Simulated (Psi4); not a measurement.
# DSD-PBEP86/def2-SVP (density fitting for correlation) run of C4F6 (SMILES FC(F)=C(F)C(F)=C(F)F)

What is the vertical ionisation energy of C4F6 at DSD-PBEP86/def2-SVP (density fitting for correlation)? 

The calculation is run with Psi4 1.11.

### Step 1. The structure to begin with

The species is C4F6 (10 atoms), meant as a singlet with charge 0. SMILES: `FC(F)=C(F)C(F)=C(F)F`. The shape is that of a PBE0-D4/def2-TZVP optimisation. This is one conformer, not always the lowest.

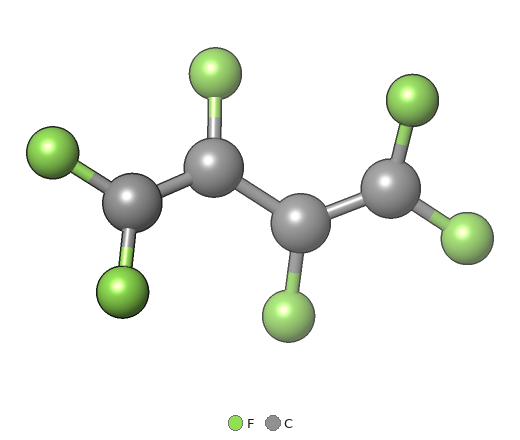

Viewed from a chosen angle; fluorine green, carbon grey.

### Step 2. A single-point energy at DSD-PBEP86/def2-SVP (density fitting for correlation)

Input file c4f6.xyz:

```xyz
10
C4F6
F     -2.053810     1.662800     1.377130
C     -0.968210     0.957120     1.216850
F     -0.221410     0.945930     2.287420
C     -0.667650     0.310880     0.093330
F     -1.492030     0.446590    -0.950910
C      0.469880    -0.568880    -0.081660
F      0.861420    -1.269360     0.988150
C      1.122480    -0.755840    -1.225950
F      0.870130    -0.099570    -2.325770
F      2.079220    -1.629640    -1.378580
```

Input file calc.py:

```python
import psi4

psi4.set_memory(2200000000)
psi4.set_num_threads(1)
psi4.set_output_file('output.dat', False)

with open('c4f6.xyz') as f:
    atoms = ''.join(f.readlines()[2:])
geom = psi4.geometry('0 1\n' + atoms + 'symmetry c1')

psi4.set_options({
    'basis': 'def2-SVP',
    'reference': 'rks',
    'puream': True,
    'e_convergence': 1e-09,
    'd_convergence': 1e-08,
    'scf_type': 'pk',
    'dft_radial_points': 99,
    'dft_spherical_points': 590,
    'num_frozen_docc': 10,
})

energy_value, wavefunction = psi4.energy('DSD-PBEP86', molecule=geom, return_wfn=True)
print(f'total energy {energy_value:.8f} hartree = {energy_value * 27.211386:.5f} eV')
```

Launch:

```bash
$ python calc.py
```

output.dat:

```text
[...]
  Running in c1 symmetry.
[...]
  Nuclear repulsion =  564.449320957718328
[...]
  Multiplicity = 1
[...]
  Nalpha       = 39
  Nbeta        = 39
[...]
    Number of basis functions: 140
[...]
   @RKS iter   1:  -748.59001239136398   -3.02524e-01   3.55159e-03 DIIS/ADIIS
[...]
   @RKS iter  12:  -748.68822633584466   -3.63798e-12   5.77904e-09 DIIS
[...]
    Orbital Energies [Eh]
    ---------------------
    Doubly Occupied:
       1A    -25.808929     2A    -25.808889     3A    -25.806147
       4A    -25.806146     5A    -25.776908     6A    -25.776904
       7A    -11.083845     8A    -11.083825     9A    -11.001141
      10A    -11.000540    11A     -1.583184    12A     -1.582265
      13A     -1.519255    14A     -1.516901    15A     -1.509813
      16A     -1.502593    17A     -1.044764    18A     -0.982913
      19A     -0.859305    20A     -0.823855    21A     -0.786629
      22A     -0.773834    23A     -0.755771    24A     -0.741397
      25A     -0.726070    26A     -0.720607    27A     -0.693731
      28A     -0.657171    29A     -0.646768    30A     -0.642337
      31A     -0.641540    32A     -0.639037    33A     -0.638687
      34A     -0.618964    35A     -0.613722    36A     -0.610573
[...]
  @RKS Final Energy:  -748.68822633584466
   => Energetics <=
    Nuclear Repulsion Energy =            564.4493209577183279
    One-Electron Energy =               -2160.9626812205588067
    Two-Electron Energy =                 871.8227845012103217
    DFT Exchange-Correlation Energy =     -23.9976505742144681
    Empirical Dispersion Energy =           0.0000000000000000
    VV10 Nonlocal Energy =                  0.0000000000000000
    Total Energy =                       -748.6882263358446608
[...]
 Multipole Moments:
 ------------------------------------------------------------------------------------
     Multipole            Electronic (a.u.)      Nuclear  (a.u.)        Total (a.u.)
 ------------------------------------------------------------------------------------
 L = 1.  Multiply by 2.5417464519 to convert [e a0] to [Debye]
 Dipole X            :          0.1016569           -0.0304044            0.0712525
 Dipole Y            :          0.1326164           -0.0396456            0.0929708
 Dipole Z            :         -0.0059948            0.0017932           -0.0042017
 Magnitude           :                                                    0.1172098
[...]
```

On the terminal:

```text
total energy -749.51807841 hartree = -20395.42575 eV
```

Wall time 23 s (1 thread of Intel Xeon 6975P-C (Granite Rapids), shared host); peak memory 1.1 GiB.

### Step 3. The doublet cation at the same level

c4f6.xyz is that of step 2.

Input file c4f6_ase.py:

```python
import numpy as np
from ase.calculators.psi4 import Psi4
from ase.io import read

atoms = read('c4f6.xyz')
calc = Psi4(atoms=atoms, method='dsd-pbep86', basis='def2-SVP', memory='2200MB', num_threads=1, charge=1, multiplicity=2, label='calc', reference='uks')
calc.psi4.set_options({'puream': True, 'e_convergence': 1e-09, 'd_convergence': 1e-08, 'scf_type': 'pk', 'dft_radial_points': 99, 'dft_spherical_points': 590, 'num_frozen_docc': 10, 'maxiter': 100})
atoms.calc = calc

print(f'energy: {atoms.get_potential_energy():.6f} eV')
```

Launch:

```bash
$ python c4f6_ase.py
```

calc.dat:

```text
[...]
  Running in c1 symmetry.
[...]
  Nuclear repulsion =  564.449320957718328
[...]
  Multiplicity = 2
[...]
  Nalpha       = 39
  Nbeta        = 38
[...]
    Number of basis functions: 140
[...]
   @UKS iter   1:  -748.21538242752513    7.21063e-02   3.98298e-03 DIIS/ADIIS
[...]
   @UKS iter  15:  -748.34320081520571   -1.03455e-11   7.20008e-09 DIIS
[...]
   @S^2 Observed:                7.907440157E-01
[...]
    Orbital Energies [Eh]
    ---------------------
    Alpha Occupied:
       1A    -26.042507     2A    -26.042468     3A    -26.037808
       4A    -26.037807     5A    -26.012280     6A    -26.012276
       7A    -11.363174     8A    -11.363152     9A    -11.272602
      10A    -11.271998    11A     -1.814311    12A     -1.813124
      13A     -1.748744    14A     -1.746526    15A     -1.741120
      16A     -1.733476    17A     -1.312192    18A     -1.255698
      19A     -1.094803    20A     -1.051678    21A     -1.023901
      22A     -1.002475    23A     -0.987121    24A     -0.967704
      25A     -0.965559    26A     -0.957240    27A     -0.921798
      28A     -0.887953    29A     -0.873530    30A     -0.867726
      31A     -0.867542    32A     -0.864928    33A     -0.864599
      34A     -0.843468    35A     -0.837369    36A     -0.834920
[...]
  @UKS Final Energy:  -748.34320081520571
   => Energetics <=
    Nuclear Repulsion Energy =            564.4493209577183279
    One-Electron Energy =               -2142.7119987503242555
    Two-Electron Energy =                 853.7801869826803340
    DFT Exchange-Correlation Energy =     -23.8607100052800725
    Empirical Dispersion Energy =           0.0000000000000000
    VV10 Nonlocal Energy =                  0.0000000000000000
    Total Energy =                       -748.3432008152057051
[...]
 Multipole Moments:
 ------------------------------------------------------------------------------------
     Multipole            Electronic (a.u.)      Nuclear  (a.u.)        Total (a.u.)
 ------------------------------------------------------------------------------------
 L = 1.  Multiply by 2.5417464519 to convert [e a0] to [Debye]
 Dipole X            :          0.1257646           -0.0304044            0.0953602
 Dipole Y            :          0.1641036           -0.0396456            0.1244581
 Dipole Z            :         -0.0074122            0.0017932           -0.0056190
 Magnitude           :                                                    0.1568915
[...]
```

The script printed:

```text
energy: -20385.988527 eV
```

Run time: 39 s. Hardware: 1 thread of Intel Xeon 6975P-C (Granite Rapids), shared host; peak memory 1.1 GiB.

### Step 4. Results

Level: DSD-PBEP86/def2-SVP (density fitting for correlation), 10 core orbitals frozen.

| quantity | value |
| --- | --- |
| singlet C4F6: total energy | -749.51808 Eh |
| singlet C4F6: HOMO energy (SCF part's orbitals) | -9.10 eV |
| singlet C4F6: LUMO energy (SCF part's orbitals) | 1.19 eV |
| singlet C4F6: HOMO–LUMO gap (SCF part's orbitals) | 10.30 eV |
| doublet cation: total energy | -749.17127 Eh |
| doublet cation: HOMO energy (SCF part's orbitals) (highest over α and β) | -16.47 eV |
| doublet cation: LUMO energy (SCF part's orbitals) (lowest over α and β) | -9.67 eV |
| doublet cation: ⟨S²⟩ | 0.791 |
| vertical ionisation energy (to the doublet cation) | 9.437 eV |

Removing an electron at fixed nuclei costs 9.44 eV (911 kJ/mol). −ε(HOMO) before ionisation, 9.10 eV, is 0.33 eV below this ionisation energy.
